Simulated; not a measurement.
System: C3H6Si.

```xyz
10

C    -1.3556    1.2675   -1.4660
C    -0.3781    0.8650   -0.8955
C     0.7593    0.3381   -0.1764
Si    0.2281   -1.0345    1.0136
H    -2.2125    1.6341   -1.9793
H     1.5023   -0.0665   -0.8714
H     1.2542    1.1289    0.3968
H    -0.4003   -2.1416    0.2511
H    -0.7407   -0.4943    1.9993
H     1.4264   -1.5478    1.7306
```

Geometry: PBE0-D4/def2-TZVP.

These are results of RKS PBE0-D4/def2-TZVPP, not measurements.

What can the converged electron density and electron localisation function tell about the bonding?

C–C (1.20 Å): ρ at the midpoint is about 2.8 e/Å³; the ELF peaks at about 0.80 between the atoms; a multiple bond.
C–Si (1.89 Å): ρ is about 0.93 e/Å³ halfway; the ELF peaks at about 0.95 between the atoms: a shared electron pair.
C–H (1.06 Å): ρ at the midpoint is about 2.1 e/Å³; the ELF climbs to about 1 towards the hydrogen, as it does in any bond to H (a covalent bond by its length).
Si–H (1.49 Å): the density is about 0.8 e/Å³ at the midpoint; the ELF climbs to about 1 towards the hydrogen.

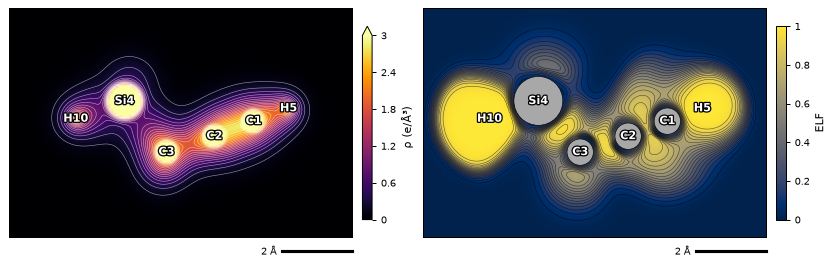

Computed electron density and electron localisation function on the plane of atoms C2, C3 and Si4, in this order. Grey discs cover the atomic cores in the ELF map. 

The PBE0-D4/def2-TZVPP single point behind this (10 atoms in its input) took 2.4 s of wall time on 2 threads of AMD EPYC 9R14. The command was `dft run in.yaml --threads 2 --pin off --events-out ev --progress --plain --max-ram 4352MiB`. The host was shared, so the time is rough. The program was a development build.
